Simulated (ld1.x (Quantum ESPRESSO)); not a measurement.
**Fe: generating and testing an ultrasoft potential**

Do these settings give a usable potential? It is generated, then checked for transferability, scattering, ghosts and hardness.

Program: ld1.x (Quantum ESPRESSO) 7.5. Reference atom: PBE, scalar-relativistic, spherical and spin-unpolarised. All values are calculated.

## Step 1: Settings

The settings as typed:

| Property | Result |
| --- | --- |
| element | iron (Fe, Z = 26) |
| type | ultrasoft |
| frozen core | [Ne] |
| valence charge | 16 |
| reference configuration | 3s2 3p6 3d6 4s2 4p0 |
| partial waves | 3s (bound): rcut 1.20, rcutus 1.65 bohr; 4s (bound): rcut 1.20, rcutus 1.65 bohr; 3p (bound): rcut 1.20, rcutus 1.35 bohr; 4p (bound, empty): rcut 1.20, rcutus 1.35 bohr; 3d (bound): rcut 1.25, rcutus 1.35 bohr; 3d channel at -0.15 Ry: rcut 1.25, rcutus 1.35 bohr; 4f channel at -0.2 Ry: rcut 1.05, rcutus 1.30 bohr; 4f channel at 2.45 Ry: rcut 1.05, rcutus 1.30 bohr |
| local potential | all-electron potential smoothed inside 1.25 bohr (lloc = -2) |
| core correction | Bessel-smoothed model core, default radius (core density twice the valence density) |
| augmentation charge | PSQ, radius 1.00 bohr |

An earlier all-electron run gives the scale for the radii.

All-electron outer shells of the reference configuration (PBE, scalar-relativistic, ld1.x):

```csv
shell,level (eV),outermost node (bohr),outermost maximum (bohr)
2s,-819.73,0.08,0.22
2p,-698.45,–,0.18
3s,-94.02,0.33,0.70
3p,-60.04,0.30,0.72
3d,-7.50,–,0.71
4s,-5.29,1.00,2.41
4p,-1.33,1.10,3.33
```

## Step 2: Generation

Input file Fe.in:

```
 &input
   title='Fe', zed=26., rel=1, dft='PBE', iswitch=3,
   config='[Ar] 3d6 4s2 4p0 4f-2',
   nld=4, rlderiv=1.80, eminld=-9.0, emaxld=5.0, deld=0.04
 /
 &inputp
   pseudotype=3, tm=.true., lloc=-2, rcloc=1.25,
   nlcc=.true., new_core_ps=.true.,
   which_augfun='PSQ', rmatch_augfun=1.00,
   file_pseudopw='Fe.UPF', file_wfcaegen='ae.wfc', file_wfcncgen='nc.wfc', file_beta='beta', file_chi='chi', file_wfcusgen='us.wfc'
 /
8
3S  1  0   2.00   0.00  1.20  1.65  0.0
4S  2  0   2.00   0.00  1.20  1.65  0.0
3P  2  1   6.00   0.00  1.20  1.35  0.0
4P  3  1   0.00   0.00  1.20  1.35  0.0
3D  3  2   6.00   0.00  1.25  1.35  0.0
3D  3  2   0.00  -0.15  1.25  1.35  0.0
4F  4  3  -2.00  -0.20  1.05  1.30  0.0
4F  4  3  -2.00   2.45  1.05  1.30  0.0
 &test
   configts(1)='3s2 3p6 3d6 4s2 4p0'
 /
```

Launch:

```sh
$ ld1.x < Fe.in > Fe.out
```

What the program wrote to Fe.out (without the banner and most projector matrices):

```text
     Program LD1 v.7.5
     --------------------------- All-electron run ----------------------------

     Fe
     scalar relativistic calculation

     atomic number is 26.00
     dft =PBE   lsd =0 sic =0 latt =0  beta=0.20 tr2=1.0E-14
     Exchange-correlation= PBE
                           (   1   4   3   4   0   0   0)
     mesh =1191 r(mesh) = 101.18024 a.u. xmin = -7.00 dx = 0.01250
     1 Ry =  13.60569312 eV, c = 137.03599908

     n l     nl                  e(Ry)          e(Ha)          e(eV)
     1 0     1S 1( 2.00)      -514.4115      -257.2057     -6998.9247
     2 0     2S 1( 2.00)       -60.2488       -30.1244      -819.7264
     2 1     2P 1( 6.00)       -51.3354       -25.6677      -698.4539
     3 0     3S 1( 2.00)        -6.9102        -3.4551       -94.0175
     3 1     3P 1( 6.00)        -4.4131        -2.2065       -60.0427
     3 2     3D 1( 6.00)        -0.5516        -0.2758        -7.5048
     4 0     4S 1( 2.00)        -0.3889        -0.1945        -5.2918
     4 1     4P 1( 0.00)        -0.0974        -0.0487        -1.3253

     final scf error:  5.6E-15 reached in  30 iterations

     Etot =   -2544.902313 Ry,   -1272.451157 Ha,  -34625.159902 eV

     Ekin =    2575.339029 Ry,    1287.669514 Ha,   35039.272513 eV
     Encl =   -6085.383349 Ry,   -3042.691675 Ha,  -82795.858387 eV
     Eh   =    1076.231767 Ry,     538.115884 Ha,   14642.879154 eV
     Exc  =    -111.089760 Ry,     -55.544880 Ha,   -1511.453182 eV

     normalization and overlap integrals

     s(1S/1S) =  1.000000  <r> =   0.0585  <r2> =    0.0046  r(max) =   0.0385
     s(2S/2S) =  1.000000  <r> =   0.2669  <r2> =    0.0841  r(max) =   0.2213
     s(2P/2P) =  1.000000  <r> =   0.2355  <r2> =    0.0682  r(max) =   0.1790
     s(3S/3S) =  1.000000  <r> =   0.8106  <r2> =    0.7587  r(max) =   0.6990
     s(3P/3P) =  1.000000  <r> =   0.8577  <r2> =    0.8683  r(max) =   0.7167
     s(3D/3D) =  1.000000  <r> =   1.1409  <r2> =    1.7649  r(max) =   0.7078
     s(4S/4S) =  1.000000  <r> =   2.9886  <r2> =   10.4166  r(max) =   2.4095
     s(4P/4P) =  1.000000  <r> =   4.4716  <r2> =   24.1571  r(max) =   3.3348

     ------------------------ End of All-electron run ------------------------

     --------------------- Generating US pseudopotential ---------------------

      Generating local potential from pseudized AE potential:
      Matching radius rcloc =   1.2500
      Enforcing V''(0)=0 (lloc=-2)

      Local pseudo, rcloc= 1.242 Estimated cut-off energy=    20.57 Ry

      Computing core charge for nlcc:

       r > 0.39 : true rho core
      Core charge pseudized with two Bessel functions
      Integrated core pseudo-charge :   7.05
      Wfc-us  3S rcutus= 1.635  Estimated cut-off energy=    21.17 Ry
      Wfc-us  4S rcutus= 1.635  Estimated cut-off energy=    43.72 Ry
      Wfc-us  3P rcutus= 1.339  Estimated cut-off energy=    46.60 Ry
      Wfc-us  4P rcutus= 1.339  Estimated cut-off energy=    85.53 Ry
      Wfc-us  3D rcutus= 1.339  Estimated cut-off energy=    64.23 Ry
      Wfc-us  3D rcutus= 1.339  Estimated cut-off energy=    66.65 Ry
      Wfc-us  4F rcutus= 1.306  Estimated cut-off energy=    81.43 Ry
      Wfc-us  4F rcutus= 1.306  Estimated cut-off energy=    83.47 Ry

     Q pseudized with Bessel functions
     Expected ecutrho=     516.3569 due to l1=  3   l2=  3

     ------------------- End of pseudopotential generation -------------------

     [... the all-electron block is printed once more ...]


     Computing logarithmic derivative in   1.79620
     Computing logarithmic derivative in   1.79620
     Computing the partial wave expansion
     R is outside the sphere for l=    0 j= 0.00
     R is outside the sphere for l=    0 j= 0.00
     R is outside the sphere for l=    1 j= 0.00
     R is outside the sphere for l=    1 j= 0.00
     R is outside the sphere for l=    2 j= 0.00
     R is outside the sphere for l=    2 j= 0.00
     R is outside the sphere for l=    3 j= 0.00
     R is outside the sphere for l=    3 j= 0.00

     ---------------------- Testing the pseudopotential ----------------------

     Fe
     scalar relativistic calculation

     atomic number is 26.00   valence charge is 16.00
     dft =PBE   lsd =0 sic =0 latt =0  beta=0.20 tr2=1.0E-14
     mesh =1191 r(mesh) = 101.18024 xmin = -7.00 dx = 0.01250

     n l     nl             e AE (Ry)        e PS (Ry)    De AE-PS (Ry)
     1 0     3S   1( 2.00)       -6.91016       -6.91013       -0.00003
     2 1     3P   1( 6.00)       -4.41305       -4.41303       -0.00003
     3 2     3D   1( 6.00)       -0.55159       -0.55157       -0.00002
     2 0     4S   1( 2.00)       -0.38894       -0.38893       -0.00001
     3 1     4P   1( 0.00)       -0.09741       -0.09741       -0.00000

     eps = 3.0E-15  iter =  6

     Etot =   -2544.902313 Ry,   -1272.451157 Ha,  -34625.159902 eV
     Etotps =  -282.947436 Ry,    -141.473718 Ha,   -3849.695981 eV

     Ekin =      76.092084 Ry,      38.046042 Ha,    1035.285547 eV
     Encl =    -491.144071 Ry,    -245.572036 Ha,   -6682.355510 eV
     Ehrt =     209.957821 Ry,     104.978911 Ha,    2856.621687 eV
     Ecxc =     -63.978863 Ry,     -31.989431 Ha,    -870.476775 eV
     (Ecc =     -35.670742 Ry,     -17.835371 Ha,    -485.325165 eV)
     Epseu=     -13.874407 Ry,      -6.937204 Ha,    -188.770930 eV

     ---------------------- End of pseudopotential test ----------------------
```

It took 2 s on 1 thread, shared host. (Generation and the later configuration tests together.)

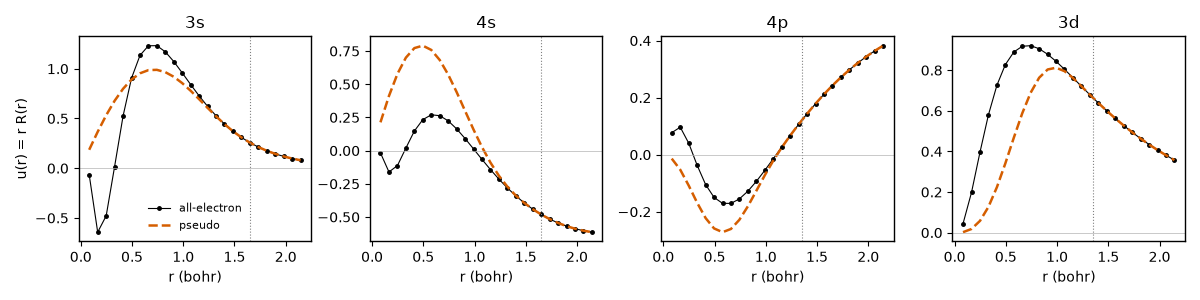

All-electron and pseudo partial waves (3s, 4s, 4p, 3d), with the matching radii dotted. The curves join 26 sampled radii, too few to resolve the innermost nodes.

## Step 3: Configuration tests

Input file Fe.test.in:

```
 &input
   title='Fe', zed=26., rel=1, dft='PBE', iswitch=2,
   config='[Ar] 3d6 4s2 4p0 4f-2'
 /
 &test
   file_pseudo='Fe.UPF', nconf=8,
   configts(1)='3s2 3p6 3d6 4s2 4p0',
   configts(2)='3s2 3p6 3d6 4s1 4p0',
   configts(3)='3s2 3p6 3d6 4s0 4p0',
   configts(4)='3s2 3p6 3d5 4s0 4p0',
   configts(5)='3s2 3p6 3d6 4s1 4p1',
   configts(6)='3s2 3p5 3d6 4s2 4p0',
   configts(7)='3s2 3p6 3d7 4s1 4p0',
   configts(8)='3s2 3p6 3d6 4s1.5 4p0'
 /
```

Launch:

```sh
$ ld1.x < Fe.test.in > Fe.test.out
```

Fe.test.out, the pseudopotential blocks:

```text
     ---------------------- Testing the pseudopotential ----------------------

     Fe
     scalar relativistic calculation

     atomic number is 26.00   valence charge is 16.00
     dft =PBE   lsd =0 sic =0 latt =0  beta=0.20 tr2=1.0E-14
     mesh =1191 r(mesh) = 101.18024 xmin = -7.00 dx = 0.01250

     n l     nl             e AE (Ry)        e PS (Ry)    De AE-PS (Ry)
     1 0     3S   1( 2.00)       -6.91016       -6.91013       -0.00003
     2 1     3P   1( 6.00)       -4.41305       -4.41303       -0.00003
     3 2     3D   1( 6.00)       -0.55159       -0.55157       -0.00002
     2 0     4S   1( 2.00)       -0.38894       -0.38893       -0.00001
     3 1     4P   1( 0.00)       -0.09741       -0.09741       -0.00000

     eps = 3.0E-15  iter =  6

     Etot =   -2544.902313 Ry,   -1272.451157 Ha,  -34625.159902 eV
     Etotps =  -282.947436 Ry,    -141.473718 Ha,   -3849.695981 eV

     Ekin =      76.092084 Ry,      38.046042 Ha,    1035.285547 eV
     Encl =    -491.144071 Ry,    -245.572036 Ha,   -6682.355510 eV
     Ehrt =     209.957821 Ry,     104.978911 Ha,    2856.621687 eV
     Ecxc =     -63.978863 Ry,     -31.989431 Ha,    -870.476775 eV
     (Ecc =     -35.670742 Ry,     -17.835371 Ha,    -485.325165 eV)
     Epseu=     -13.874407 Ry,      -6.937204 Ha,    -188.770930 eV

     ---------------------- End of pseudopotential test ----------------------

     ---------------------- Testing the pseudopotential ----------------------

     Fe
     [...]
     n l     nl             e AE (Ry)        e PS (Ry)    De AE-PS (Ry)
     1 0     3S   1( 2.00)       -7.53679       -7.53416       -0.00263
     2 1     3P   1( 6.00)       -5.04068       -5.03789       -0.00279
     3 2     3D   1( 6.00)       -1.17273       -1.17183       -0.00090
     2 0     4S   1( 1.00)       -0.90612       -0.90743        0.00130
     3 1     4P   1( 0.00)       -0.53939       -0.53889       -0.00050

     eps = 1.5E-15  iter = 10

     Etot =   -2544.260749 Ry,   -1272.130374 Ha,  -34616.430970 eV
     Etotps =  -282.305372 Ry,    -141.152686 Ha,   -3840.960258 eV
     dEtot_ae =       0.641565 Ry
     dEtot_ps =       0.642064 Ry,   Delta E=      -0.000499 Ry

     [...]
     ---------------------- End of pseudopotential test ----------------------

     ---------------------- Testing the pseudopotential ----------------------

     Fe
     [...]
     n l     nl             e AE (Ry)        e PS (Ry)    De AE-PS (Ry)
     1 0     3S   1( 2.00)       -8.26651       -8.26275       -0.00376
     2 1     3P   1( 6.00)       -5.77068       -5.76638       -0.00430
     3 2     3D   1( 6.00)       -1.89018       -1.89097        0.00078
     2 0     4S   1( 0.00)       -1.48462       -1.49188        0.00726  !
     3 1     4P   1( 0.00)       -1.05088       -1.05050       -0.00037

     eps = 4.1E-15  iter =  9

     Etot =   -2543.069838 Ry,   -1271.534919 Ha,  -34600.227810 eV
     Etotps =  -281.110722 Ry,    -140.555361 Ha,   -3824.706220 eV
     dEtot_ae =       1.832475 Ry
     dEtot_ps =       1.836714 Ry,   Delta E=      -0.004239 Ry

     [...]
     ---------------------- End of pseudopotential test ----------------------

     ---------------------- Testing the pseudopotential ----------------------

     Fe
     [...]
     n l     nl             e AE (Ry)        e PS (Ry)    De AE-PS (Ry)
     1 0     3S   1( 2.00)       -9.64074       -9.63925       -0.00149
     2 1     3P   1( 6.00)       -7.12652       -7.12441       -0.00211
     3 2     3D   1( 5.00)       -3.17627       -3.17782        0.00154
     2 0     4S   1( 0.00)       -2.30054       -2.31703        0.01649  !
     3 1     4P   1( 0.00)       -1.77381       -1.77407        0.00027

     eps = 3.6E-15  iter =  9

     Etot =   -2540.554477 Ry,   -1270.277238 Ha,  -34566.004573 eV
     Etotps =  -278.594022 Ry,    -139.297011 Ha,   -3790.464772 eV
     dEtot_ae =       4.347837 Ry
     dEtot_ps =       4.353414 Ry,   Delta E=      -0.005577 Ry

     [...]
     ---------------------- End of pseudopotential test ----------------------

     ---------------------- Testing the pseudopotential ----------------------

     Fe
     [...]
     n l     nl             e AE (Ry)        e PS (Ry)    De AE-PS (Ry)
     1 0     3S   1( 2.00)       -7.03813       -7.03530       -0.00283
     2 1     3P   1( 6.00)       -4.54137       -4.53839       -0.00298
     3 2     3D   1( 6.00)       -0.67538       -0.67451       -0.00087
     2 0     4S   1( 1.00)       -0.46745       -0.46910        0.00165
     3 1     4P   1( 1.00)       -0.15585       -0.15553       -0.00032

     eps = 2.6E-15  iter = 15

     Etot =   -2544.600603 Ry,   -1272.300302 Ha,  -34621.054926 eV
     Etotps =  -282.644845 Ry,    -141.322422 Ha,   -3845.579019 eV
     dEtot_ae =       0.301710 Ry
     dEtot_ps =       0.302591 Ry,   Delta E=      -0.000881 Ry

     [...]
     ---------------------- End of pseudopotential test ----------------------

     ---------------------- Testing the pseudopotential ----------------------

     Fe
     [...]
     n l     nl             e AE (Ry)        e PS (Ry)    De AE-PS (Ry)
     1 0     3S   1( 2.00)       -8.09543       -8.09584        0.00041
     2 1     3P   1( 5.00)       -5.58243       -5.58147       -0.00096
     3 2     3D   1( 6.00)       -1.64301       -1.64166       -0.00135
     2 0     4S   1( 2.00)       -1.04118       -1.03691       -0.00427
     3 1     4P   1( 0.00)       -0.62827       -0.62906        0.00079

     eps = 8.5E-15  iter = 17

     Etot =   -2539.928009 Ry,   -1269.964004 Ha,  -34557.481041 eV
     Etotps =  -277.971318 Ry,    -138.985659 Ha,   -3781.992448 eV
     dEtot_ae =       4.974305 Ry
     dEtot_ps =       4.976118 Ry,   Delta E=      -0.001813 Ry

     [...]
     ---------------------- End of pseudopotential test ----------------------

     ---------------------- Testing the pseudopotential ----------------------

     Fe
     [...]
     n l     nl             e AE (Ry)        e PS (Ry)    De AE-PS (Ry)
     1 0     3S   1( 2.00)       -6.57666       -6.57201       -0.00465
     2 1     3P   1( 6.00)       -4.08978       -4.08471       -0.00507  !
     3 2     3D   1( 7.00)       -0.28033       -0.27902       -0.00131
     2 0     4S   1( 1.00)       -0.31273       -0.31420        0.00147
     3 1     4P   1( 0.00)       -0.06376       -0.06320       -0.00056

     eps = 8.9E-16  iter = 15

     Etot =   -2544.960455 Ry,   -1272.480228 Ha,  -34625.950962 eV
     Etotps =  -283.004123 Ry,    -141.502061 Ha,   -3850.467244 eV
     dEtot_ae =      -0.058142 Ry
     dEtot_ps =      -0.056687 Ry,   Delta E=      -0.001455 Ry

     [...]
     ---------------------- End of pseudopotential test ----------------------

     ---------------------- Testing the pseudopotential ----------------------

     Fe
     [...]
     n l     nl             e AE (Ry)        e PS (Ry)    De AE-PS (Ry)
     1 0     3S   1( 2.00)       -7.20920       -7.20791       -0.00129
     2 1     3P   1( 6.00)       -4.71262       -4.71127       -0.00135
     3 2     3D   1( 6.00)       -0.84863       -0.84808       -0.00055
     2 0     4S   1( 1.50)       -0.63870       -0.63904        0.00034
     3 1     4P   1( 0.00)       -0.30701       -0.30677       -0.00024

     eps = 3.2E-16  iter = 10

     Etot =   -2544.646255 Ry,   -1272.323128 Ha,  -34621.676053 eV
     Etotps =  -282.691289 Ry,    -141.345644 Ha,   -3846.210925 eV
     dEtot_ae =       0.256058 Ry
     dEtot_ps =       0.256147 Ry,   Delta E=      -0.000089 Ry

     [...]
     ---------------------- End of pseudopotential test ----------------------
```

Excitation and ionisation energies from 3s2 3p6 3d6 4s2 4p0, with the error of the potential.

```tsv
valence configuration	charge	ΔE all-electron (eV)	error AE − PS (meV)
3s2 3p6 3d6 4s1 4p0	+1	8.729	-6.8
3s2 3p6 3d6 4s0 4p0	+2	24.932	-58
3s2 3p6 3d5 4s0 4p0	+3	59.155	-76
3s2 3p6 3d6 4s1 4p1	0	4.105	-12
3s2 3p5 3d6 4s2 4p0	+1	67.679	-25
3s2 3p6 3d7 4s1 4p0	0	-0.791	-20
3s2 3p6 3d6 4s1.5 4p0	+0.5	3.484	-1.2
```

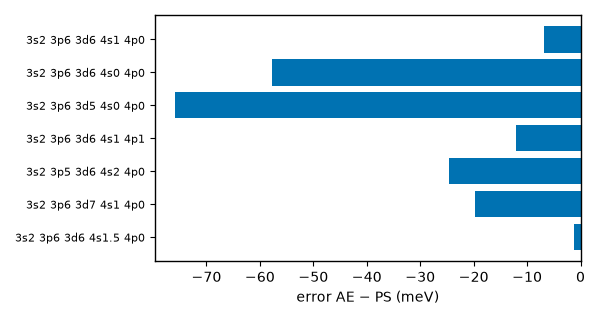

Error of the potential in each test configuration.

## Step 4: Logarithmic derivatives

Taken from the files of the generation run. The phase is arctan(r·u′/u) with u = r·R, unwrapped, with energies in Ry. A pole is an energy at which the radial function vanishes at the test radius. The pseudo phase is shifted by a multiple of π to meet the all-electron one at the reference energy. Levels narrower than the energy grid can be missing from the poles. Left out: s, where the overlap operator is not positive , so their phases aren't trusted. The last column is the largest difference on the grid between −1 and +1 Ry.

```tsv
channel	radius (bohr)	reference (Ry)	poles AE	poles PS	window around the reference with phases within 0.05 rad (Ry)	largest difference near zero (rad)
p	1.80	-0.10	-4.13	-4.13	the whole range	0.000
d	1.80	-0.55	0.10	0.10	below 4.1	0.000
f	1.80	-0.20	none	none	the whole range	0.000
```

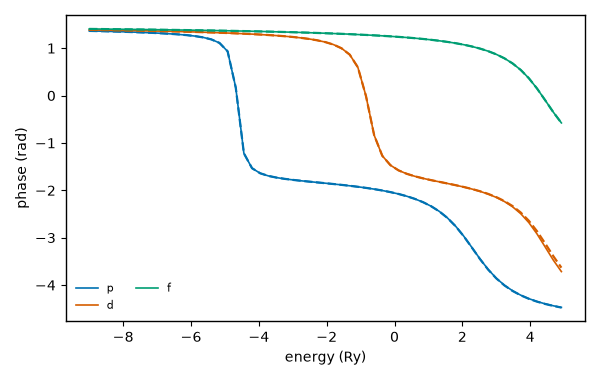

All-electron (solid) and pseudo (dashed) phases against energy.

## Step 5: Cutoff and ghost test in a Bessel basis

A separate test, outside the generator: the pseudo-atom's Hamiltonian at the reference potential is diagonalised in spherical Bessel functions j_l(qr) that vanish at 20 bohr, with q² up to the cutoff.

No cutoffs are read. The overlap operator is not positive in s (lowest eigenvalue -0.302), so the test is not defined there. The ghost test is not conclusive.

## Step 6: What came out

```
                                                quantity                             value
                                                 cutoffs                    not determined
                                            bound ghosts                    not determined
                            largest test error (AE − PS)  -76 meV, for 3s2 3p6 3d5 4s0 4p0
largest phase difference near zero energy, channels read                         0.000 rad
         lowest eigenvalue of the overlap (Bessel basis)                        -0.302 (s)
               density cutoff estimated by the generator                            516 Ry
```

**Reading.** The overlap operator is not positive definite in s, so a plane-wave run would break down once the basis is large enough. By total energies transferability is fair: the largest error is 76 meV on 59.2 eV, for 3s2 3p6 3d5 4s0 4p0. That test lies far up in energy; among those under 40 eV, nearer to bonding, the largest error is 58 meV. No cutoffs are read. Ghosts could not be judged. Near zero energy the phases of the channels with partial waves that could be evaluated agree within 0.001 rad. All of this concerns the isolated atom, not yet a solid.
